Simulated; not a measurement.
# Molecular dynamics, with input and output: BH$_{4}$Cl (part 1 of 3)

The run: molecular dynamics of BH$_{4}$Cl. Method and program: RKS B3LYP-D4/def2-SVPD.

It belongs to a series of runs on one base structure; here: dynamics from the highest image of the converged band. Figures and captions count atoms from 1; the log counts them from 0 in places.

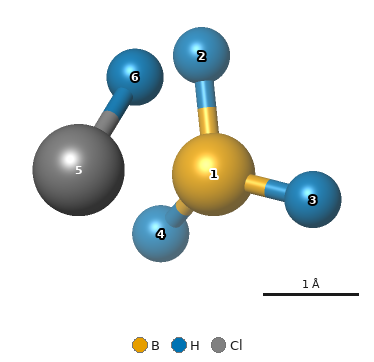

**Figure 1.** The starting structure (ball-and-stick view, seen at a tilt; atoms are numbered from 1 in the order of the input). Bond lengths as drawn: B–H 1.19 to 1.27 Å and Cl–H 1.49 Å.

The input
```yaml
crystal:
  periodic: [false, false, false]
  atoms:
    - { symbol: B, position_ang: [0.008866, -0.128151, 0.101114] }
    - { symbol: H, position_ang: [-0.001541, 0.251538, 1.313985] }
    - { symbol: H, position_ang: [1.069008, 0.069811, -0.409876] }
    - { symbol: H, position_ang: [-1.064665, -0.003935, -0.405172] }
    - { symbol: Cl, position_ang: [0.081704, -2.222321, 0.708923] }
    - { symbol: H, position_ang: [0.035528, -0.890642, 1.380726] }
basis:
  gaussian: { orbitals: def2-SVPD }
hamiltonian:
  xc: b3lyp
  dispersion: d4
md:
  timestep: 0.5
  n_steps: 200
  ensemble: nve
  temperature: 100.0
  initial_velocities: maxwell_boltzmann
  seed: 4776
```

Run on 1 thread of Intel Xeon (Granite Rapids), 64 GiB of memory available, shared host.

Command:
```bash
dft run input.yaml --threads 1 --pin off --max-ram 2048MiB --backend cpu --events-out ev --progress --plain --runs-dir out
```

The program's output
```
Engine: dft, x86_64-unknown-linux-gnu
Functional definition: B3LYP
  parameter a0 = 0.2
  parameter ax = 0.72
  parameter ac = 0.81
  exchange = (1 - a0 - ax)*slater_x + ax*b88_x + a0*exact_x
  correlation = (1 - ac)*vwn_rpa_c + ac*lyp_c
691 factors; their error is unknown
mean field evaluation 1: about -13257.8229 eV, gradient 1.9e1 eV
mean field evaluation 2: about -13257.9042 eV, gradient 1.8e1 eV
mean field evaluation 4: about -13259.1067 eV, gradient 8.1e-1 eV
mean field evaluation 8: about -13259.1639 eV, gradient 1.0e-1 eV
mean field -13259.16393038 eV, -487.2652870573 hartree, gradient 3.1e-5 eV, S^2 0.000000; 0 other end points of the search recorded, 0 dependent functions left out
the calculation of the forces begins
reference -13259.16416026 eV, -487.2652955053 hartree; 13, 13 occupied and 66, 66 virtual orbitals, 691 factors
md step     0: t =     0.00 fs  T =   100.0 K  F+E_penalty+E_count = -13259.27308612 eV  E_kin = 0.051704 eV  conserved = -13259.22138212 eV  (25 SCF iters)
these checks for a lower state are left out or cut short: starts, cluster_reference, orbital_swaps, neighbouring_geometries, increment
691 factors; their error is unknown
mean field evaluation 16: about -13259.1079 eV, gradient 5.8e-1 eV
mean field -13259.16349806 eV, -487.2652711700 hartree, gradient 2.2e-5 eV, S^2 0.000000; 0 other end points of the search recorded, 0 dependent functions left out
the calculation of the forces begins
reference -13259.16372807 eV, -487.2652796227 hartree; 13, 13 occupied and 66, 66 virtual orbitals, 691 factors
md step     1: t =     0.50 fs  T =    99.2 K  F+E_penalty+E_count = -13259.27266494 eV  E_kin = 0.051287 eV  conserved = -13259.22137746 eV  (29 SCF iters)
[... from here on the SCF iterations and repeated set-up lines of each step are left out, up to the last step ...]
md step     2: t =     1.00 fs  T =    96.7 K  F+E_penalty+E_count = -13259.27137459 eV  E_kin = 0.050008 eV  conserved = -13259.22136670 eV  (30 SCF iters)
md step     3: t =     1.50 fs  T =    92.9 K  F+E_penalty+E_count = -13259.26938013 eV  E_kin = 0.048028 eV  conserved = -13259.22135184 eV  (30 SCF iters)
md step     4: t =     2.00 fs  T =    88.1 K  F+E_penalty+E_count = -13259.26691167 eV  E_kin = 0.045576 eV  conserved = -13259.22133554 eV  (31 SCF iters)
md step     5: t =     2.50 fs  T =    83.0 K  F+E_penalty+E_count = -13259.26422151 eV  E_kin = 0.042901 eV  conserved = -13259.22132090 eV  (31 SCF iters)
md step     6: t =     3.00 fs  T =    77.8 K  F+E_penalty+E_count = -13259.26153846 eV  E_kin = 0.040228 eV  conserved = -13259.22131010 eV  (31 SCF iters)
md step     7: t =     3.50 fs  T =    73.0 K  F+E_penalty+E_count = -13259.25903186 eV  E_kin = 0.037727 eV  conserved = -13259.22130440 eV  (31 SCF iters)
md step     8: t =     4.00 fs  T =    68.6 K  F+E_penalty+E_count = -13259.25679163 eV  E_kin = 0.035488 eV  conserved = -13259.22130376 eV  (31 SCF iters)
md step     9: t =     4.50 fs  T =    64.8 K  F+E_penalty+E_count = -13259.25482860 eV  E_kin = 0.033522 eV  conserved = -13259.22130696 eV  (31 SCF iters)
md step    10: t =     5.00 fs  T =    61.5 K  F+E_penalty+E_count = -13259.25309308 eV  E_kin = 0.031781 eV  conserved = -13259.22131207 eV  (31 SCF iters)
md step    11: t =     5.50 fs  T =    58.4 K  F+E_penalty+E_count = -13259.25150515 eV  E_kin = 0.030188 eV  conserved = -13259.22131694 eV  (31 SCF iters)
md step    12: t =     6.00 fs  T =    55.4 K  F+E_penalty+E_count = -13259.24998804 eV  E_kin = 0.028668 eV  conserved = -13259.22131984 eV  (31 SCF iters)
md step    13: t =     6.50 fs  T =    52.6 K  F+E_penalty+E_count = -13259.24849575 eV  E_kin = 0.027176 eV  conserved = -13259.22131978 eV  (31 SCF iters)
md step    14: t =     7.00 fs  T =    49.7 K  F+E_penalty+E_count = -13259.24702858 eV  E_kin = 0.025712 eV  conserved = -13259.22131674 eV  (31 SCF iters)
md step    15: t =     7.50 fs  T =    47.0 K  F+E_penalty+E_count = -13259.24563399 eV  E_kin = 0.024322 eV  conserved = -13259.22131151 eV  (31 SCF iters)
md step    16: t =     8.00 fs  T =    44.7 K  F+E_penalty+E_count = -13259.24439400 eV  E_kin = 0.023088 eV  conserved = -13259.22130551 eV  (27 SCF iters)
md step    17: t =     8.50 fs  T =    42.7 K  F+E_penalty+E_count = -13259.24340300 eV  E_kin = 0.022103 eV  conserved = -13259.22130036 eV  (31 SCF iters)
md step    18: t =     9.00 fs  T =    41.5 K  F+E_penalty+E_count = -13259.24274192 eV  E_kin = 0.021444 eV  conserved = -13259.22129758 eV  (31 SCF iters)
md step    19: t =     9.50 fs  T =    40.9 K  F+E_penalty+E_count = -13259.24245472 eV  E_kin = 0.021157 eV  conserved = -13259.22129811 eV  (31 SCF iters)
md step    20: t =    10.00 fs  T =    41.1 K  F+E_penalty+E_count = -13259.24253283 eV  E_kin = 0.021231 eV  conserved = -13259.22130224 eV  (31 SCF iters)
md step    21: t =    10.50 fs  T =    41.8 K  F+E_penalty+E_count = -13259.24291097 eV  E_kin = 0.021602 eV  conserved = -13259.22130941 eV  (31 SCF iters)
md step    22: t =    11.00 fs  T =    42.9 K  F+E_penalty+E_count = -13259.24347622 eV  E_kin = 0.022158 eV  conserved = -13259.22131829 eV  (31 SCF iters)
md step    23: t =    11.50 fs  T =    44.0 K  F+E_penalty+E_count = -13259.24408902 eV  E_kin = 0.022762 eV  conserved = -13259.22132705 eV  (31 SCF iters)
md step    24: t =    12.00 fs  T =    45.0 K  F+E_penalty+E_count = -13259.24461231 eV  E_kin = 0.023279 eV  conserved = -13259.22133372 eV  (31 SCF iters)
md step    25: t =    12.50 fs  T =    45.7 K  F+E_penalty+E_count = -13259.24494276 eV  E_kin = 0.023606 eV  conserved = -13259.22133658 eV  (31 SCF iters)
md step    26: t =    13.00 fs  T =    45.8 K  F+E_penalty+E_count = -13259.24503737 eV  E_kin = 0.023703 eV  conserved = -13259.22133469 eV  (31 SCF iters)
md step    27: t =    13.50 fs  T =    45.6 K  F+E_penalty+E_count = -13259.24492802 eV  E_kin = 0.023600 eV  conserved = -13259.22132815 eV  (31 SCF iters)
md step    28: t =    14.00 fs  T =    45.3 K  F+E_penalty+E_count = -13259.24472002 eV  E_kin = 0.023402 eV  conserved = -13259.22131813 eV  (30 SCF iters)
md step    29: t =    14.50 fs  T =    45.0 K  F+E_penalty+E_count = -13259.24457363 eV  E_kin = 0.023267 eV  conserved = -13259.22130676 eV  (30 SCF iters)
md step    30: t =    15.00 fs  T =    45.2 K  F+E_penalty+E_count = -13259.24467178 eV  E_kin = 0.023376 eV  conserved = -13259.22129620 eV  (31 SCF iters)
md step    31: t =    15.50 fs  T =    46.2 K  F+E_penalty+E_count = -13259.24518360 eV  E_kin = 0.023895 eV  conserved = -13259.22128864 eV  (31 SCF iters)
md step    32: t =    16.00 fs  T =    48.2 K  F+E_penalty+E_count = -13259.24623139 eV  E_kin = 0.024946 eV  conserved = -13259.22128527 eV  (30 SCF iters)
md step    33: t =    16.50 fs  T =    51.4 K  F+E_penalty+E_count = -13259.24787177 eV  E_kin = 0.026586 eV  conserved = -13259.22128618 eV  (30 SCF iters)
md step    34: t =    17.00 fs  T =    55.7 K  F+E_penalty+E_count = -13259.25009470 eV  E_kin = 0.028804 eV  conserved = -13259.22129034 eV  (27 SCF iters)
md step    35: t =    17.50 fs  T =    61.0 K  F+E_penalty+E_count = -13259.25283917 eV  E_kin = 0.031543 eV  conserved = -13259.22129626 eV  (30 SCF iters)
md step    36: t =    18.00 fs  T =    67.1 K  F+E_penalty+E_count = -13259.25601730 eV  E_kin = 0.034715 eV  conserved = -13259.22130275 eV  (30 SCF iters)
md step    37: t =    18.50 fs  T =    73.9 K  F+E_penalty+E_count = -13259.25953633 eV  E_kin = 0.038228 eV  conserved = -13259.22130881 eV  (30 SCF iters)
md step    38: t =    19.00 fs  T =    81.2 K  F+E_penalty+E_count = -13259.26331668 eV  E_kin = 0.042004 eV  conserved = -13259.22131294 eV  (30 SCF iters)
md step    39: t =    19.50 fs  T =    89.0 K  F+E_penalty+E_count = -13259.26731430 eV  E_kin = 0.046002 eV  conserved = -13259.22131265 eV  (30 SCF iters)
md step    40: t =    20.00 fs  T =    97.2 K  F+E_penalty+E_count = -13259.27154874 eV  E_kin = 0.050242 eV  conserved = -13259.22130719 eV  (30 SCF iters)
md step    41: t =    20.50 fs  T =   106.0 K  F+E_penalty+E_count = -13259.27611041 eV  E_kin = 0.054812 eV  conserved = -13259.22129842 eV  (30 SCF iters)
md step    42: t =    21.00 fs  T =   115.7 K  F+E_penalty+E_count = -13259.28113284 eV  E_kin = 0.059843 eV  conserved = -13259.22128994 eV  (30 SCF iters)
md step    43: t =    21.50 fs  T =   126.6 K  F+E_penalty+E_count = -13259.28674546 eV  E_kin = 0.065461 eV  conserved = -13259.22128446 eV  (30 SCF iters)
md step    44: t =    22.00 fs  T =   138.8 K  F+E_penalty+E_count = -13259.29303389 eV  E_kin = 0.071750 eV  conserved = -13259.22128352 eV  (29 SCF iters)
md step    45: t =    22.50 fs  T =   152.3 K  F+E_penalty+E_count = -13259.30001608 eV  E_kin = 0.078729 eV  conserved = -13259.22128748 eV  (28 SCF iters)
md step    46: t =    23.00 fs  T =   167.0 K  F+E_penalty+E_count = -13259.30763527 eV  E_kin = 0.086340 eV  conserved = -13259.22129569 eV  (28 SCF iters)
md step    47: t =    23.50 fs  T =   182.7 K  F+E_penalty+E_count = -13259.31576833 eV  E_kin = 0.094461 eV  conserved = -13259.22130720 eV  (27 SCF iters, 3 dispersion substeps)
md step    48: t =    24.00 fs  T =   199.1 K  F+E_penalty+E_count = -13259.32424590 eV  E_kin = 0.102926 eV  conserved = -13259.22131956 eV  (28 SCF iters, 3 dispersion substeps)
md step    49: t =    24.50 fs  T =   215.8 K  F+E_penalty+E_count = -13259.33288374 eV  E_kin = 0.111553 eV  conserved = -13259.22133066 eV  (28 SCF iters, 3 dispersion substeps)
md step    50: t =    25.00 fs  T =   232.4 K  F+E_penalty+E_count = -13259.34151702 eV  E_kin = 0.120179 eV  conserved = -13259.22133845 eV  (28 SCF iters, 3 dispersion substeps)
md step    51: t =    25.50 fs  T =   248.9 K  F+E_penalty+E_count = -13259.35003218 eV  E_kin = 0.128691 eV  conserved = -13259.22134152 eV  (28 SCF iters, 3 dispersion substeps)
md step    52: t =    26.00 fs  T =   265.1 K  F+E_penalty+E_count = -13259.35838830 eV  E_kin = 0.137049 eV  conserved = -13259.22133952 eV  (27 SCF iters, 3 dispersion substeps)
md step    53: t =    26.50 fs  T =   281.0 K  F+E_penalty+E_count = -13259.36662163 eV  E_kin = 0.145288 eV  conserved = -13259.22133365 eV  (26 SCF iters, 3 dispersion substeps)
md step    54: t =    27.00 fs  T =   296.9 K  F+E_penalty+E_count = -13259.37482866 eV  E_kin = 0.153503 eV  conserved = -13259.22132587 eV  (28 SCF iters, 3 dispersion substeps)
md step    55: t =    27.50 fs  T =   313.0 K  F+E_penalty+E_count = -13259.38313187 eV  E_kin = 0.161812 eV  conserved = -13259.22131938 eV  (28 SCF iters, 3 dispersion substeps)
md step    56: t =    28.00 fs  T =   329.4 K  F+E_penalty+E_count = -13259.39163208 eV  E_kin = 0.170315 eV  conserved = -13259.22131735 eV  (27 SCF iters, 3 dispersion substeps)
md step    57: t =    28.50 fs  T =   346.3 K  F+E_penalty+E_count = -13259.40036175 eV  E_kin = 0.179040 eV  conserved = -13259.22132181 eV  (28 SCF iters, 3 dispersion substeps)
md step    58: t =    29.00 fs  T =   363.5 K  F+E_penalty+E_count = -13259.40925310 eV  E_kin = 0.187920 eV  conserved = -13259.22133320 eV  (28 SCF iters, 3 dispersion substeps)
md step    59: t =    29.50 fs  T =   380.6 K  F+E_penalty+E_count = -13259.41813277 eV  E_kin = 0.196783 eV  conserved = -13259.22135023 eV  (29 SCF iters, 3 dispersion substeps)
md step    60: t =    30.00 fs  T =   397.2 K  F+E_penalty+E_count = -13259.42674716 eV  E_kin = 0.205378 eV  conserved = -13259.22136935 eV  (29 SCF iters, 3 dispersion substeps)
md step    61: t =    30.50 fs  T =   412.8 K  F+E_penalty+E_count = -13259.43481654 eV  E_kin = 0.213430 eV  conserved = -13259.22138621 eV  (30 SCF iters, 3 dispersion substeps)
md step    62: t =    31.00 fs  T =   426.9 K  F+E_penalty+E_count = -13259.44210272 eV  E_kin = 0.220706 eV  conserved = -13259.22139668 eV  (31 SCF iters, 3 dispersion substeps)
md step    63: t =    31.50 fs  T =   439.2 K  F+E_penalty+E_count = -13259.44847311 eV  E_kin = 0.227075 eV  conserved = -13259.22139791 eV  (30 SCF iters, 3 dispersion substeps)
md step    64: t =    32.00 fs  T =   449.8 K  F+E_penalty+E_count = -13259.45394373 eV  E_kin = 0.232555 eV  conserved = -13259.22138915 eV  (30 SCF iters, 3 dispersion substeps)
md step    65: t =    32.50 fs  T =   459.0 K  F+E_penalty+E_count = -13259.45868956 eV  E_kin = 0.237318 eV  conserved = -13259.22137191 eV  (30 SCF iters, 3 dispersion substeps)
md step    66: t =    33.00 fs  T =   467.4 K  F+E_penalty+E_count = -13259.46301967 eV  E_kin = 0.241670 eV  conserved = -13259.22134938 eV  (30 SCF iters, 3 dispersion substeps)
md step    67: t =    33.50 fs  T =   475.8 K  F+E_penalty+E_count = -13259.46732374 eV  E_kin = 0.245998 eV  conserved = -13259.22132591 eV  (27 SCF iters, 3 dispersion substeps)
md step    68: t =    34.00 fs  T =   484.9 K  F+E_penalty+E_count = -13259.47200156 eV  E_kin = 0.250696 eV  conserved = -13259.22130596 eV  (29 SCF iters, 3 dispersion substeps)
md step    69: t =    34.50 fs  T =   495.3 K  F+E_penalty+E_count = -13259.47739100 eV  E_kin = 0.256098 eV  conserved = -13259.22129313 eV  (29 SCF iters, 3 dispersion substeps)
md step    70: t =    35.00 fs  T =   507.5 K  F+E_penalty+E_count = -13259.48370925 eV  E_kin = 0.262420 eV  conserved = -13259.22128952 eV  (29 SCF iters, 3 dispersion substeps)
md step    71: t =    35.50 fs  T =   521.7 K  F+E_penalty+E_count = -13259.49101897 eV  E_kin = 0.269724 eV  conserved = -13259.22129515 eV  (28 SCF iters, 3 dispersion substeps)
md step    72: t =    36.00 fs  T =   537.5 K  F+E_penalty+E_count = -13259.49922712 eV  E_kin = 0.277919 eV  conserved = -13259.22130803 eV  (29 SCF iters, 3 dispersion substeps)
md step    73: t =    36.50 fs  T =   554.7 K  F+E_penalty+E_count = -13259.50811608 eV  E_kin = 0.286791 eV  conserved = -13259.22132465 eV  (29 SCF iters, 3 dispersion substeps)
md step    74: t =    37.00 fs  T =   572.6 K  F+E_penalty+E_count = -13259.51739968 eV  E_kin = 0.296059 eV  conserved = -13259.22134085 eV  (29 SCF iters, 3 dispersion substeps)
md step    75: t =    37.50 fs  T =   590.7 K  F+E_penalty+E_count = -13259.52679059 eV  E_kin = 0.305438 eV  conserved = -13259.22135280 eV  (29 SCF iters, 3 dispersion substeps)
md step    76: t =    38.00 fs  T =   608.7 K  F+E_penalty+E_count = -13259.53606270 eV  E_kin = 0.314705 eV  conserved = -13259.22135800 eV  (29 SCF iters, 3 dispersion substeps)
md step    77: t =    38.50 fs  T =   626.1 K  F+E_penalty+E_count = -13259.54509356 eV  E_kin = 0.323738 eV  conserved = -13259.22135596 eV  (29 SCF iters, 3 dispersion substeps)
md step    78: t =    39.00 fs  T =   643.1 K  F+E_penalty+E_count = -13259.55387435 eV  E_kin = 0.332525 eV  conserved = -13259.22134888 eV  (29 SCF iters, 3 dispersion substeps)
md step    79: t =    39.50 fs  T =   659.8 K  F+E_penalty+E_count = -13259.56248014 eV  E_kin = 0.341139 eV  conserved = -13259.22134121 eV  (29 SCF iters, 3 dispersion substeps)
md step    80: t =    40.00 fs  T =   676.3 K  F+E_penalty+E_count = -13259.57100735 eV  E_kin = 0.349669 eV  conserved = -13259.22133798 eV  (29 SCF iters, 3 dispersion substeps)
md step    81: t =    40.50 fs  T =   692.7 K  F+E_penalty+E_count = -13259.57950163 eV  E_kin = 0.358159 eV  conserved = -13259.22134273 eV  (29 SCF iters, 3 dispersion substeps)
md step    82: t =    41.00 fs  T =   708.9 K  F+E_penalty+E_count = -13259.58790444 eV  E_kin = 0.366548 eV  conserved = -13259.22135660 eV  (28 SCF iters, 3 dispersion substeps)
md step    83: t =    41.50 fs  T =   724.6 K  F+E_penalty+E_count = -13259.59603434 eV  E_kin = 0.374656 eV  conserved = -13259.22137831 eV  (28 SCF iters, 3 dispersion substeps)
md step    84: t =    42.00 fs  T =   739.2 K  F+E_penalty+E_count = -13259.60360559 eV  E_kin = 0.382201 eV  conserved = -13259.22140452 eV  (28 SCF iters, 3 dispersion substeps)
md step    85: t =    42.50 fs  T =   752.1 K  F+E_penalty+E_count = -13259.61027919 eV  E_kin = 0.388849 eV  conserved = -13259.22143030 eV  (29 SCF iters, 3 dispersion substeps)
md step    86: t =    43.00 fs  T =   762.6 K  F+E_penalty+E_count = -13259.61573513 eV  E_kin = 0.394285 eV  conserved = -13259.22145051 eV  (29 SCF iters, 3 dispersion substeps)
md step    87: t =    43.50 fs  T =   770.3 K  F+E_penalty+E_count = -13259.61974584 eV  E_kin = 0.398284 eV  conserved = -13259.22146140 eV  (29 SCF iters, 3 dispersion substeps)
md step    88: t =    44.00 fs  T =   775.1 K  F+E_penalty+E_count = -13259.62222793 eV  E_kin = 0.400766 eV  conserved = -13259.22146162 eV  (29 SCF iters, 3 dispersion substeps)
md step    89: t =    44.50 fs  T =   777.1 K  F+E_penalty+E_count = -13259.62325878 eV  E_kin = 0.401807 eV  conserved = -13259.22145209 eV  (29 SCF iters, 3 dispersion substeps)
md step    90: t =    45.00 fs  T =   776.8 K  F+E_penalty+E_count = -13259.62305780 eV  E_kin = 0.401622 eV  conserved = -13259.22143548 eV  (29 SCF iters, 3 dispersion substeps)
md step    91: t =    45.50 fs  T =   774.7 K  F+E_penalty+E_count = -13259.62194066 eV  E_kin = 0.400525 eV  conserved = -13259.22141544 eV  (27 SCF iters, 3 dispersion substeps)
md step    92: t =    46.00 fs  T =   771.4 K  F+E_penalty+E_count = -13259.62025780 eV  E_kin = 0.398862 eV  conserved = -13259.22139595 eV  (28 SCF iters, 3 dispersion substeps)
md step    93: t =    46.50 fs  T =   767.7 K  F+E_penalty+E_count = -13259.61832941 eV  E_kin = 0.396949 eV  conserved = -13259.22138048 eV  (29 SCF iters, 3 dispersion substeps)
md step    94: t =    47.00 fs  T =   764.0 K  F+E_penalty+E_count = -13259.61639020 eV  E_kin = 0.395019 eV  conserved = -13259.22137119 eV  (29 SCF iters, 3 dispersion substeps)
md step    95: t =    47.50 fs  T =   760.5 K  F+E_penalty+E_count = -13259.61455544 eV  E_kin = 0.393187 eV  conserved = -13259.22136854 eV  (29 SCF iters, 3 dispersion substeps)
md step    96: t =    48.00 fs  T =   757.1 K  F+E_penalty+E_count = -13259.61281489 eV  E_kin = 0.391444 eV  conserved = -13259.22137131 eV  (29 SCF iters, 3 dispersion substeps)
md step    97: t =    48.50 fs  T =   753.7 K  F+E_penalty+E_count = -13259.61105402 eV  E_kin = 0.389677 eV  conserved = -13259.22137705 eV  (29 SCF iters, 3 dispersion substeps)
md step    98: t =    49.00 fs  T =   749.9 K  F+E_penalty+E_count = -13259.60909666 eV  E_kin = 0.387714 eV  conserved = -13259.22138269 eV  (29 SCF iters, 3 dispersion substeps)
md step    99: t =    49.50 fs  T =   745.3 K  F+E_penalty+E_count = -13259.60675909 eV  E_kin = 0.385374 eV  conserved = -13259.22138515 eV  (29 SCF iters, 3 dispersion substeps)
md step   100: t =    50.00 fs  T =   739.8 K  F+E_penalty+E_count = -13259.60390405 eV  E_kin = 0.382522 eV  conserved = -13259.22138226 eV  (29 SCF iters, 3 dispersion substeps)
md step   101: t =    50.50 fs  T =   733.2 K  F+E_penalty+E_count = -13259.60048019 eV  E_kin = 0.379107 eV  conserved = -13259.22137358 eV  (29 SCF iters, 3 dispersion substeps)
md step   102: t =    51.00 fs  T =   725.6 K  F+E_penalty+E_count = -13259.59653673 eV  E_kin = 0.375176 eV  conserved = -13259.22136024 eV  (29 SCF iters, 3 dispersion substeps)
md step   103: t =    51.50 fs  T =   717.3 K  F+E_penalty+E_count = -13259.59221122 eV  E_kin = 0.370867 eV  conserved = -13259.22134472 eV  (29 SCF iters, 3 dispersion substeps)
md step   104: t =    52.00 fs  T =   708.6 K  F+E_penalty+E_count = -13259.58769595 eV  E_kin = 0.366366 eV  conserved = -13259.22132996 eV  (29 SCF iters, 3 dispersion substeps)
md step   105: t =    52.50 fs  T =   699.9 K  F+E_penalty+E_count = -13259.58319400 eV  E_kin = 0.361875 eV  conserved = -13259.22131877 eV  (29 SCF iters, 3 dispersion substeps)
```

The B3LYP-D4/def2-SVPD dynamics run behind this (6 atoms in its input) took 3.3 min of wall time on one thread of Intel Xeon 6975P-C (Granite Rapids). The machine was shared, and the program was a development build.
